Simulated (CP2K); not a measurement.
**GFN1-xTB run of CH6FNSi (SMILES CN[SiH2]F)**

Aim: the vertical singlet–triplet gap of CH6FNSi at GFN1-xTB, from 2 runs. 

The results are computed with CP2K 2026.2.

4 further runs of the same task are left out: 2 that didn't finish, 2 set aside as unsound or not needed.

## (1) Starting point

CH6FNSi: 10 atoms, total charge 0, spin state singlet. SMILES: `CN[SiH2]F`. The shape is that of a PBE0-D4/def2-TZVP optimisation. This is one conformer, not always the lowest.

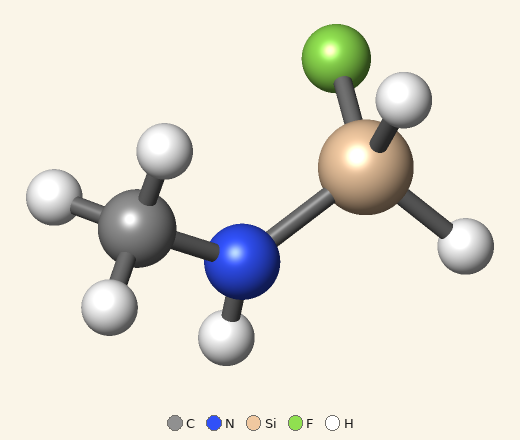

The structure, seen from a chosen angle (carbon grey, nitrogen blue, silicon light orange, fluorine green, hydrogen white).

## (2) The energy at GFN1-xTB

molecule.pdb

```
HETATM    1 C    MOL A   1      -0.850   0.857  -0.709  1.00  0.00           C
HETATM    2 N    MOL A   1      -0.509  -0.078   0.343  1.00  0.00           N
HETATM    3 Si   MOL A   1       1.026  -0.740   0.611  1.00  0.00          SI
HETATM    4 F    MOL A   1       1.445  -1.904  -0.413  1.00  0.00           F
HETATM    5 H    MOL A   1      -1.310   0.374  -1.578  1.00  0.00           H
HETATM    6 H    MOL A   1      -1.532   1.630  -0.344  1.00  0.00           H
HETATM    7 H    MOL A   1       0.056   1.361  -1.055  1.00  0.00           H
HETATM    8 H    MOL A   1      -1.307  -0.518   0.772  1.00  0.00           H
HETATM    9 H    MOL A   1       1.028  -1.356   1.957  1.00  0.00           H
HETATM   10 H    MOL A   1       2.037   0.325   0.420  1.00  0.00           H
END
```

job.inp

```
&FORCE_EVAL
  METHOD QS
  &DFT
    ! Quickstep
    &QS
      METHOD XTB
      EPS_DEFAULT 1.0E-10
      &XTB
        GFN_TYPE 1
        CHECK_ATOMIC_CHARGES F
      &END XTB
    &END QS
    &POISSON
      PERIODIC NONE
      POISSON_SOLVER ANALYTIC
    &END POISSON
    ! SCF settings
    &SCF
      SCF_GUESS ATOMIC
      EPS_SCF 1.0E-06
      MAX_SCF 150
      ADDED_MOS 2
      &DIAGONALIZATION
        ALGORITHM STANDARD
      &END DIAGONALIZATION
      &MIXING
        METHOD BROYDEN_MIXING
        ALPHA 0.4
        NBUFFER 8
      &END MIXING
      &SMEAR ON
        METHOD FERMI_DIRAC
        ELECTRONIC_TEMPERATURE [K] 300
      &END SMEAR
    &END SCF
    ! extra output
    &PRINT
      &MOMENTS
        PERIODIC F
        REFERENCE COM
        MAX_MOMENT 1
      &END MOMENTS
      &MO ON
        ENERGIES T
        OCCUPATION_NUMBERS T
        NDIGITS 6
        &EACH
          QS_SCF 0
        &END EACH
        ADD_LAST NUMERIC
      &END MO
      &HIRSHFELD OFF
      &END HIRSHFELD
    &END PRINT
  &END DFT
  &SUBSYS
    &CELL
      ABC 19.6 19.5 19.5
      PERIODIC NONE
    &END CELL
    &TOPOLOGY
      COORD_FILE_NAME molecule.pdb
      COORD_FILE_FORMAT PDB
      CONN_FILE_FORMAT OFF
      &CENTER_COORDINATES
      &END CENTER_COORDINATES
    &END TOPOLOGY
  &END SUBSYS
&END FORCE_EVAL

&GLOBAL
  PROJECT_NAME job
  RUN_TYPE ENERGY
  PRINT_LEVEL MEDIUM
&END GLOBAL
```

On the command line:

```
OMP_NUM_THREADS=1 cp2k.psmp -i job.inp > job.out 2>&1
```

The program printed:

```text
CP2K| version string:                                       CP2K version 2026.2
[...]
 GLOBAL| Method name                                                        CP2K
[...]
 GLOBAL| Run type                                                         ENERGY
[...]
                             - Atoms:                                         10
[...]
                             - Spherical basis functions:                     33
[...]
 Number of electrons:                                                         26
[...]
     1 NoMix/Diag. 0.40E+00    0.0     0.53833540       -15.5694362309 -1.56E+01
[...]
    40 Broy./Diag. 0.40E+00    0.0     0.00000046       -15.6597132098 -3.52E-07
  *** SCF run converged in    40 steps ***
[...]
  Fermi energy:                                                -0.19592661424376
[...]
 TB_DIPOLE| Moment [Debye]         -1.33280770       1.30141472       0.55520140
 TB_DIPOLE| Derivative [a.u.]       0.00000000       0.00000000       0.00000000
[...]
 ENERGY| Total FORCE_EVAL ( QS ) energy [hartree]            -15.659713209839506
[...]
```

Wall time 0.56 s (1 thread of Arm Neoverse N1, shared host); peak memory 0.15 GiB.

## (3) The triplet at the same level

molecule.pdb is that of step 2.

molecule.inp

```
&GLOBAL
  PROJECT molecule
  RUN_TYPE ENERGY
  PRINT_LEVEL MEDIUM
&END GLOBAL

&FORCE_EVAL
  METHOD QUICKSTEP
  &DFT
    MULTIPLICITY 3
    UNRESTRICTED_KOHN_SHAM T
    # Quickstep
    &QS
      METHOD XTB
      EPS_DEFAULT 1.0E-10
      &XTB
        GFN_TYPE 1
        CHECK_ATOMIC_CHARGES F
      &END XTB
    &END QS
    # no periodic images
    &POISSON
      PERIODIC NONE
      POISSON_SOLVER ANALYTIC
    &END POISSON
    # self-consistent field
    &SCF
      SCF_GUESS ATOMIC
      EPS_SCF 1.0E-06
      MAX_SCF 40
      &OT
        MINIMIZER CG
        PRECONDITIONER FULL_SINGLE_INVERSE
      &END OT
      &OUTER_SCF
        EPS_SCF 1.0E-06
        MAX_SCF 10
      &END OUTER_SCF
    &END SCF
    &PRINT
      &MOMENTS
        PERIODIC F
        REFERENCE COM
        MAX_MOMENT 1
      &END MOMENTS
      &MO_CUBES
        NLUMO 3
        NHOMO -1
        WRITE_CUBE F
      &END MO_CUBES
      &HIRSHFELD OFF
      &END HIRSHFELD
    &END PRINT
  &END DFT
  &SUBSYS
    # vacuum box
    &CELL
      ABC 19.6 19.5 19.5
      PERIODIC NONE
    &END CELL
    &TOPOLOGY
      COORD_FILE_NAME molecule.pdb
      COORD_FILE_FORMAT PDB
      CONN_FILE_FORMAT OFF
      &CENTER_COORDINATES
      &END CENTER_COORDINATES
    &END TOPOLOGY
  &END SUBSYS
&END FORCE_EVAL
```

On the command line:

```
OMP_NUM_THREADS=1 cp2k.psmp -i molecule.inp -o molecule.out
```

The program printed:

```text
CP2K| version string:                                       CP2K version 2026.2
[...]
 GLOBAL| Method name                                                        CP2K
[...]
 GLOBAL| Run type                                                         ENERGY
[...]
                             - Atoms:                                         10
[...]
                             - Spherical basis functions:                     33
[...]
 Number of electrons:                                                         14
[...]
     1 OT CG       0.80E-01    0.0     0.03357130       -15.3074757550 -1.53E+01
[...]
     5 OT CG       0.18E+00    0.0     0.00000081       -15.3902860798 -1.35E-10
  *** SCF run converged in     5 steps ***
[...]
 TB_DIPOLE| Moment [Debye]         -2.07766499       1.38280880       0.73740465
 TB_DIPOLE| Derivative [a.u.]       0.00000000       0.00000000       0.00000000
[...]
 ENERGY| Total FORCE_EVAL ( QS ) energy [hartree]            -15.390286079837971
[...]
```

It took 1.7 s on 1 thread of Arm Neoverse N1, shared host; peak memory 0.15 GiB.

## (4) Results

Level: GFN1-xTB.

| quantity | value |
| --- | --- |
| singlet: total energy | -15.65971 Eh |
| singlet: dipole moment (from atomic charges alone) | 1.94 D |
| singlet: HOMO energy | -10.99 eV |
| singlet: LUMO energy | -4.44 eV |
| singlet: HOMO–LUMO gap | 6.56 eV |
| singlet: dispersion energy | -7.04 kJ/mol |
| triplet: total energy | -15.39029 Eh |
| triplet: dipole moment (from atomic charges alone) | 2.60 D |
| triplet: HOMO energy (highest over α and β) | -4.25 eV |
| triplet: dispersion energy | -7.04 kJ/mol |
| vertical energy of the triplet above the singlet | 7.331 eV |

In words: The method runs without spin polarisation, so open shells lack the exchange term that lowers high spin: such gaps come out too high and can have the wrong sign. At this shape the triplet lies 7.33 eV (707 kJ/mol) above the singlet. The dipole (singlet) comes from point charges on the atoms alone, without atomic dipoles, so it is partial. The dipole (triplet) comes from point charges on the atoms alone, without atomic dipoles, so it is partial.
